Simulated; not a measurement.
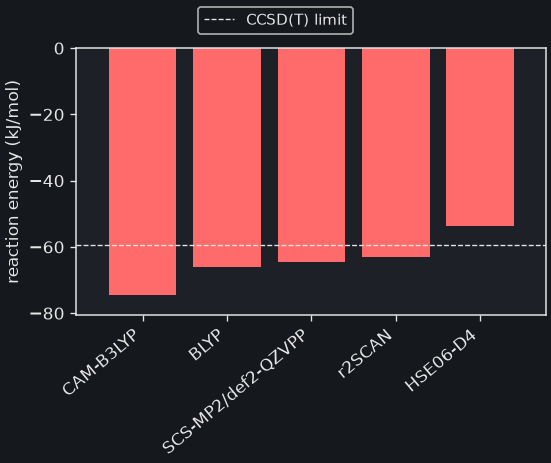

Electronic reaction energy of SiH₂SeF₂ (F[SiH](F)[SeH]) + H₂O (O) → SiH₂OF₂ (O[SiH](F)F) + H₂Se ([SeH2]) (SMILES in brackets) at several levels (functionals in def2-TZVPP unless a basis is named), isolated molecules at PBE0-D4 triple-zeta geometries, minima by their frequencies, no zero-point or thermal terms. The line is frozen-core CCSD(T) at the basis limit (MP2 extrapolated from triple and quadruple zeta, plus CCSD(T) less MP2 in a smaller set). No dispersion term is added to CAM-B3LYP, BLYP and r2SCAN. The distance of SCS-MP2/def2-QZVPP to the limit includes basis error. The limit lies 7.3 kJ/mol from CCSD(T)/def2-TZVPP, so the line itself is uncertain by a part of that.

What do zero-point energy and temperature add?

Zero-point change −4.9 kJ/mol; at 298.15 K and 1 bar the CCSD(T) limit plus thermal terms gives an enthalpy of reaction of −66.3 and a free energy of −66.1 kJ/mol (harmonic PBE0-D4 modes, ideal gas).

Give the values.

| level | kJ/mol | less CCSD(T) limit |
| --- | --- | --- |
| CAM-B3LYP | −74.7 | −15.3 |
| BLYP | −66.2 | −6.8 |
| SCS-MP2/def2-QZVPP | −64.6 | −5.3 |
| r2SCAN | −62.9 | −3.5 |
| HSE06-D4 | −53.8 | 5.6 |
| CCSD(T) limit | −59.4 | 0.0 |

Note: no scalar relativity up to krypton; outer-core shells are correlated without core-valence functions, which makes the correlated values less sure.
